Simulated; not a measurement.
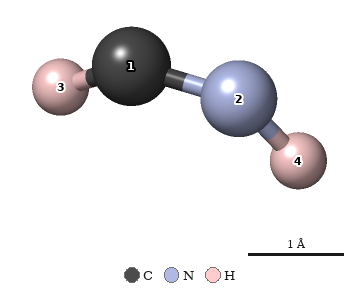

Starting structure of CH$_{2}$N (multiplicity 2). A ball-and-stick model, seen from a free direction.

These are results of an electronic-structure code, UKS PBE0-D4/def2-TZVP, not measurements.

The input:
```yaml
crystal:
  periodic: [false, false, false]
  atoms:
    - {symbol: C, position_ang: [0.385180, -0.232320, 0.515520]}
    - {symbol: N, position_ang: [0.247250, 0.607200, -0.344340]}
    - {symbol: H, position_ang: [-0.141410, -1.107130, 0.869550]}
    - {symbol: H, position_ang: [-0.491010, 0.732250, -1.040720]}
basis:
  gaussian: {orbitals: def2-TZVP}
magnetization: {spin_polarized: true, initial_magnetization: 1}
hamiltonian: {xc: pbe0, dispersion: d4}
relax: {f_tol: 0.005, max_steps: 200}
```

Predict the outcome.

H4 moves most after the best rigid fit: 0.100 Å. By element the largest moves are H 0.100 Å, N 0.056 Å, C 0.031 Å. Among the contacts that change: C1–H3 1.081 → 1.099 Å, C1–N2 1.210 → 1.217 Å. Bond angles that change, for instance: C1–N2–H4 130.6° → 121.5°, N2–C1–H3 137.7° → 134.5°. The energy falls by 0.96 kcal/mol in 5 accepted moves (6 points after the start). Largest force component: 0.44 eV/Å at the start, 0.0022 eV/Å at the end. The line search rejected the trial step at point 3 of the run, counted from 0.

Final geometry:

```xyz
4

C     0.4079   -0.2115    0.5129
N     0.2882    0.6450   -0.3432
H    -0.1854   -1.0850    0.8159
H    -0.5106    0.6515   -0.9856
```

The end point in the same view:

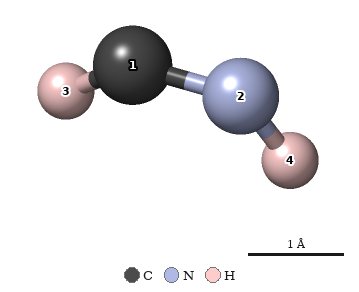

Time and hardware: the PBE0-D4/def2-TZVP relaxation behind this (4 atoms in its input) took 5 s of wall time on 2 threads (processor not recorded). The program was a development build.
